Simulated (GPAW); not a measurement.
# MgH₂: crystal density minus free atoms

MgH₂ in the tetragonal space group P4₂/mnm, with a = 4.537 Å and c = 2.993 Å. Plotted is the PBE density from GPAW (a 550 eV cutoff and 5 × 5 × 8 k-points) minus the superposed densities of free spherical atoms, in a plane that holds the shortest Mg–H distance. The geometry is the one relaxed with PBE. Orange marks more electrons than in the free atoms, purple fewer; grey discs hide the 0.65 Å about each nucleus in or near the plane.

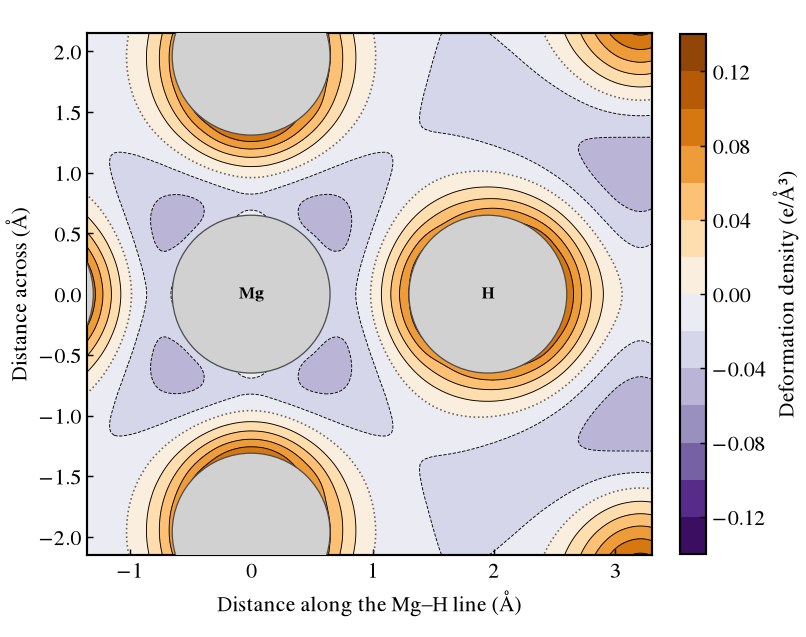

Mg and H are 1.95 Å apart. Halfway between them the deformation density is −0.003 e/Å³. Hardly any density gathers halfway, as is usual where the bonding is mostly ionic. Summed over the region nearest to each atom, the charges are H −0.14 e and Mg +0.29 e (positive: electrons lost). Charges counted in this way are much smaller than oxidation numbers. In the whole cell, more than half an ångström from the nuclei, the deformation density runs from −0.065 to 0.163 e/Å³.

Unless a measurement is named, the values are calculated.

Measured cost: 7.8 s on 4 MPI ranks of Arm Neoverse V2, shared host (GPAW, SCF and density, PBE, MgH2, 6 atoms, k-mesh 8×5×5, cutoff 550 eV).
